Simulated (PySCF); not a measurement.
**GaHClO: property calculation**

- system: GaHClO, multiplicity 2
- method: HF/def2-TZVPD, UHF (PySCF 2.14.0)

The geometry comes from this level: PBE0-D4/def2-TZVP.

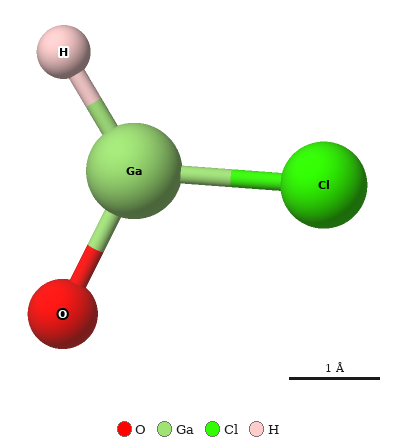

*The structure as given in the input (ball-and-stick view, seen on its broad side). Sticks mark near contacts.*

The input (calc.py)
```python
from pyscf import gto

mol = gto.M(
    atom='''
O   -1.739800  -0.117700  -0.212200
Ga   0.030900   0.144300  -0.061200
Cl   1.050700  -1.557300   0.708800
H    0.713700   1.470500  -0.455700
''',
    basis='def2-tzvpd',
    charge=0,
    spin=1,
    verbose=3,
    max_memory=1860,
)

mf = mol.UHF()
mf.conv_tol = 1e-10
mf.kernel()
if not mf.converged:
    mf = mf.newton().run(mf.mo_coeff, mf.mo_occ)

etot = mf.e_tot
print('E = %.10f Eh' % etot)
mf.analyze()
quad = mf.quad_moment()
```

Run on 1 thread of Arm Neoverse V1, 24 GiB of memory available, shared host.

Launched with:
```bash
OMP_NUM_THREADS=1 python calc.py
```

Log
```
WARN: HOMO -0.37743961177987 >= LUMO -0.37743961177987

converged SCF energy = -2458.2744069629  <S^2> = 0.7598204  2S+1 = 2.0097964
E = -2458.2744069629 Eh
**** MO energy ****
                             alpha | beta                alpha | beta
MO #1   energy= -378.86799012154   | -378.868203655606  occ= 1 | 1
MO #2   energy= -104.829954204993  | -104.829816207237  occ= 1 | 1
MO #3   energy= -48.2186841580613  | -48.218481331625   occ= 1 | 1
MO #4   energy= -42.5485265365672  | -42.5485229185613  occ= 1 | 1
MO #5   energy= -42.5453857236913  | -42.5450251227167  occ= 1 | 1
MO #6   energy= -42.5443988792737  | -42.5441519944724  occ= 1 | 1
MO #7   energy= -20.6151007219155  | -20.5749719030092  occ= 1 | 1
MO #8   energy= -10.5589302294531  | -10.5587964137324  occ= 1 | 1
MO #9   energy= -8.02577048433182  | -8.02528568155702  occ= 1 | 1
MO #10  energy= -8.02460657971437  | -8.02456462638341  occ= 1 | 1
MO #11  energy= -8.02455803109466  | -8.02440774641618  occ= 1 | 1
MO #12  energy= -6.44904269203487  | -6.44898651885527  occ= 1 | 1
MO #13  energy= -4.54578862281438  | -4.54587477399844  occ= 1 | 1
MO #14  energy= -4.54123455278312  | -4.54054921813799  occ= 1 | 1
MO #15  energy= -4.53909453965096  | -4.53879772438794  occ= 1 | 1
MO #16  energy= -1.35528726607965  | -1.2748611749821   occ= 1 | 1
MO #17  energy= -1.26136014862894  | -1.26034542096333  occ= 1 | 1
MO #18  energy= -1.25674265026257  | -1.25684149930358  occ= 1 | 1
MO #19  energy= -1.25330860869819  | -1.25326919764701  occ= 1 | 1
MO #20  energy= -1.25264786843287  | -1.24919489354723  occ= 1 | 1
MO #21  energy= -1.23192038905787  | -1.14475052891391  occ= 1 | 1
MO #22  energy= -1.07917837810788  | -1.07644529737961  occ= 1 | 1
MO #23  energy= -0.645177033874489 | -0.620007444932767 occ= 1 | 1
MO #24  energy= -0.636413704197403 | -0.513641859003537 occ= 1 | 1
MO #25  energy= -0.546196004858504 | -0.503360858388718 occ= 1 | 1
MO #26  energy= -0.541713639708561 | -0.497587712389741 occ= 1 | 1
MO #27  energy= -0.497958236774897 | -0.470387867410557 occ= 1 | 1
MO #28  energy= -0.474887544861498 | -0.458763121340759 occ= 1 | 1
MO #29  energy= -0.463657972161115 | 0.0427373238159064 occ= 1 | 0
MO #30  energy= 0.0417355327495575 | 0.0428747822087687 occ= 0 | 0
MO #31  energy= 0.0440528973209484 | 0.0514203468768944 occ= 0 | 0
MO #32  energy= 0.0707614425825331 | 0.0718970046045142 occ= 0 | 0
MO #33  energy= 0.0743591054419743 | 0.0845888298657066 occ= 0 | 0
MO #34  energy= 0.0940825661176268 | 0.0980416481077002 occ= 0 | 0
MO #35  energy= 0.0996813823164689 | 0.0994344378507404 occ= 0 | 0
MO #36  energy= 0.107595311549873  | 0.117491251679385  occ= 0 | 0
MO #37  energy= 0.123271615629689  | 0.128741922389596  occ= 0 | 0
MO #38  energy= 0.130243328174475  | 0.131547346736135  occ= 0 | 0
MO #39  energy= 0.142124735559757  | 0.141914812110125  occ= 0 | 0
MO #40  energy= 0.163720408942808  | 0.165530680143339  occ= 0 | 0
MO #41  energy= 0.171071194662964  | 0.178293905922561  occ= 0 | 0
MO #42  energy= 0.177889803788658  | 0.18818542098864   occ= 0 | 0
MO #43  energy= 0.188229852139846  | 0.188574173884606  occ= 0 | 0
MO #44  energy= 0.207298714228037  | 0.218454340635465  occ= 0 | 0
MO #45  energy= 0.242400509510654  | 0.252042134939694  occ= 0 | 0
MO #46  energy= 0.261065898011934  | 0.262180230437627  occ= 0 | 0
MO #47  energy= 0.29193063162183   | 0.295202625011014  occ= 0 | 0
MO #48  energy= 0.296266727360794  | 0.298020966234249  occ= 0 | 0
MO #49  energy= 0.297899226570927  | 0.306919903232048  occ= 0 | 0
MO #50  energy= 0.306858972306327  | 0.308936308678056  occ= 0 | 0
MO #51  energy= 0.312314219955046  | 0.316037795923037  occ= 0 | 0
MO #52  energy= 0.339114635573347  | 0.339091989113446  occ= 0 | 0
MO #53  energy= 0.344544131587089  | 0.349442343539058  occ= 0 | 0
MO #54  energy= 0.367206696996215  | 0.368512814499879  occ= 0 | 0
MO #55  energy= 0.391267113895959  | 0.394484241877096  occ= 0 | 0
MO #56  energy= 0.421410085227987  | 0.422375048618334  occ= 0 | 0
MO #57  energy= 0.444735110637836  | 0.44634608837996   occ= 0 | 0
MO #58  energy= 0.448874274484792  | 0.448405145391824  occ= 0 | 0
MO #59  energy= 0.451730509086939  | 0.456201273607142  occ= 0 | 0
MO #60  energy= 0.456975200879392  | 0.462738812901092  occ= 0 | 0
MO #61  energy= 0.489283212641712  | 0.503857681655536  occ= 0 | 0
MO #62  energy= 0.513247835321013  | 0.52021293963349   occ= 0 | 0
MO #63  energy= 0.544207666178159  | 0.553001545285712  occ= 0 | 0
MO #64  energy= 0.568235406207704  | 0.575544321043343  occ= 0 | 0
MO #65  energy= 0.621663895810862  | 0.634707460904109  occ= 0 | 0
MO #66  energy= 0.647784434479152  | 0.649006011770931  occ= 0 | 0
MO #67  energy= 0.647992355772749  | 0.661285740744059  occ= 0 | 0
MO #68  energy= 0.681130798116918  | 0.68530742522663   occ= 0 | 0
MO #69  energy= 0.700916618899304  | 0.701451595064949  occ= 0 | 0
MO #70  energy= 0.704978962149724  | 0.709667458587557  occ= 0 | 0
MO #71  energy= 0.766161088806463  | 0.769135434781964  occ= 0 | 0
MO #72  energy= 0.779169275142028  | 0.783625579702104  occ= 0 | 0
MO #73  energy= 0.797256407789877  | 0.798289168380664  occ= 0 | 0
MO #74  energy= 0.803765399603432  | 0.809438688543143  occ= 0 | 0
MO #75  energy= 0.810457732462456  | 0.810908933021113  occ= 0 | 0
MO #76  energy= 0.822399604672126  | 0.830167723575182  occ= 0 | 0
MO #77  energy= 0.839403721270791  | 0.853330510220111  occ= 0 | 0
MO #78  energy= 0.873358132304403  | 0.883497574505338  occ= 0 | 0
MO #79  energy= 0.954917122173654  | 0.956823335275359  occ= 0 | 0
MO #80  energy= 1.00606262542224   | 1.0235226510402    occ= 0 | 0
MO #81  energy= 1.04853635442342   | 1.04758345730543   occ= 0 | 0
MO #82  energy= 1.05435631016484   | 1.08141254868736   occ= 0 | 0
MO #83  energy= 1.09190145080857   | 1.09602606994201   occ= 0 | 0
MO #84  energy= 1.09654137140669   | 1.1141325590943    occ= 0 | 0
MO #85  energy= 1.13964904736313   | 1.15368235723169   occ= 0 | 0
MO #86  energy= 1.15479541401611   | 1.15508983801616   occ= 0 | 0
MO #87  energy= 1.18182656305231   | 1.18844796110315   occ= 0 | 0
MO #88  energy= 1.2488506734984    | 1.25408786741867   occ= 0 | 0
MO #89  energy= 1.26467395212651   | 1.26699348865522   occ= 0 | 0
MO #90  energy= 1.2855343508641    | 1.28548869220521   occ= 0 | 0
MO #91  energy= 1.34371678686771   | 1.34863962774759   occ= 0 | 0
MO #92  energy= 1.34905026805291   | 1.35017278076426   occ= 0 | 0
MO #93  energy= 1.40148560762667   | 1.40426330528894   occ= 0 | 0
MO #94  energy= 1.4903753183083    | 1.49840922850176   occ= 0 | 0
MO #95  energy= 1.60056906883816   | 1.60843467641818   occ= 0 | 0
MO #96  energy= 1.95769028885057   | 2.03044556167658   occ= 0 | 0
MO #97  energy= 1.97512544050725   | 2.04868108641001   occ= 0 | 0
MO #98  energy= 2.0371658155055    | 2.06884141461253   occ= 0 | 0
MO #99  energy= 2.09946044285321   | 2.10424088445986   occ= 0 | 0
MO #100 energy= 2.2096240955344    | 2.21922235568483   occ= 0 | 0
MO #101 energy= 2.25070995770488   | 2.26480277417682   occ= 0 | 0
MO #102 energy= 2.28148236659244   | 2.28169242691791   occ= 0 | 0
MO #103 energy= 2.28335343268911   | 2.28906310848023   occ= 0 | 0
MO #104 energy= 2.29964177566694   | 2.30827732351019   occ= 0 | 0
MO #105 energy= 2.30797683880534   | 2.30993865018169   occ= 0 | 0
MO #106 energy= 2.33322183411621   | 2.33724604994953   occ= 0 | 0
MO #107 energy= 2.37365091901748   | 2.38399748061202   occ= 0 | 0
MO #108 energy= 2.41268929435277   | 2.41332708491271   occ= 0 | 0
MO #109 energy= 2.41310972842829   | 2.41398238710882   occ= 0 | 0
MO #110 energy= 2.46988620486549   | 2.47073734301841   occ= 0 | 0
MO #111 energy= 2.49223896048814   | 2.50826559093155   occ= 0 | 0
MO #112 energy= 2.56351756550361   | 2.56649493611359   occ= 0 | 0
MO #113 energy= 2.6080693703435    | 2.6079643946263    occ= 0 | 0
MO #114 energy= 2.62932186041906   | 2.63746355546574   occ= 0 | 0
MO #115 energy= 2.63992772745227   | 2.6398568531501    occ= 0 | 0
MO #116 energy= 2.65942661017409   | 2.65923237469002   occ= 0 | 0
MO #117 energy= 2.70304422162562   | 2.70493236611598   occ= 0 | 0
MO #118 energy= 2.74582658945107   | 2.75260043606241   occ= 0 | 0
MO #119 energy= 2.77598188257065   | 2.7769671632473    occ= 0 | 0
MO #120 energy= 2.81888582669866   | 2.81900751918905   occ= 0 | 0
MO #121 energy= 2.87978392601753   | 2.88177998959117   occ= 0 | 0
MO #122 energy= 2.99266656872617   | 2.99630310059469   occ= 0 | 0
MO #123 energy= 3.13972638016027   | 3.14158093265006   occ= 0 | 0
MO #124 energy= 3.1403741444651    | 3.16687517682998   occ= 0 | 0
MO #125 energy= 3.25359178496387   | 3.27672311332482   occ= 0 | 0
MO #126 energy= 3.28890006628465   | 3.39135696137825   occ= 0 | 0
MO #127 energy= 3.4220227878074    | 3.45813975838401   occ= 0 | 0
MO #128 energy= 3.77238642872139   | 3.77175525114593   occ= 0 | 0
MO #129 energy= 3.79662776912578   | 3.82899506819666   occ= 0 | 0
MO #130 energy= 4.29584232362257   | 4.29609091027652   occ= 0 | 0
MO #131 energy= 4.77202238160157   | 4.77403669662266   occ= 0 | 0
MO #132 energy= 5.5149397330026    | 5.57739515894874   occ= 0 | 0
MO #133 energy= 5.5168784071001    | 5.578580058687     occ= 0 | 0
MO #134 energy= 5.54225507687983   | 5.59545195801992   occ= 0 | 0
MO #135 energy= 5.560940937778     | 5.6050023586022    occ= 0 | 0
MO #136 energy= 5.67185887378257   | 5.68059489903337   occ= 0 | 0
MO #137 energy= 5.69198623987914   | 5.72430554175639   occ= 0 | 0
MO #138 energy= 5.71309584270337   | 5.74440245568831   occ= 0 | 0
MO #139 energy= 6.02240727053294   | 6.04059446782917   occ= 0 | 0
MO #140 energy= 6.82662230300931   | 6.9231054512329    occ= 0 | 0
MO #141 energy= 6.84167762758212   | 6.93700541471002   occ= 0 | 0
MO #142 energy= 7.00431621872671   | 7.03700493419149   occ= 0 | 0
MO #143 energy= 7.01381925436212   | 7.09588422972915   occ= 0 | 0
MO #144 energy= 7.36569709575921   | 7.40294158930307   occ= 0 | 0
MO #145 energy= 11.5678236340137   | 11.5678566135005   occ= 0 | 0
MO #146 energy= 11.6321347793512   | 11.6322653611681   occ= 0 | 0
MO #147 energy= 11.9680659456218   | 11.9684798385452   occ= 0 | 0
MO #148 energy= 25.9565144956756   | 25.9566872417783   occ= 0 | 0
MO #149 energy= 44.9951181097812   | 45.0184415938597   occ= 0 | 0

To work with the spin densities directly, `use mulliken_meta_spin()` only printing them here.

 ** Mulliken spin pop alpha/beta on meta-lowdin orthogonal AOs **
 ** Mulliken Spin Density (per atom)  **
spin density of  0 O =      1.04301
spin density of  1 Ga =     -0.05697
spin density of  2 Cl =      0.00751
spin density of  3 H =      0.00646
 ** Mulliken pop alpha/beta on meta-lowdin orthogonal AOs **
 ** Mulliken atomic charges   ( Nelec_alpha | Nelec_beta ) **
charge of  0O =     -0.48193  (     4.76247      3.71946 )
charge of  1Ga =      0.92631  (    15.00836     15.06533 )
charge of  2Cl =     -0.34313  (     8.67532      8.66781 )
charge of  3H =     -0.10124  (     0.55385      0.54739 )
Dipole moment(X, Y, Z, Debye):  1.18903,  1.80482, -0.49793
Traceless quadrupole moment (Debye*A):
```

Key numbers

| quantity | value |
| --- | --- |
| outcome | converged |
| total energy | −2458.274407 hartree |
| basis functions | 149 |
| ⟨S²⟩ | 0.760 |
| dipole moment | 2.22 D |
| wall time | 21 s |
| peak memory | 0.59 GiB |
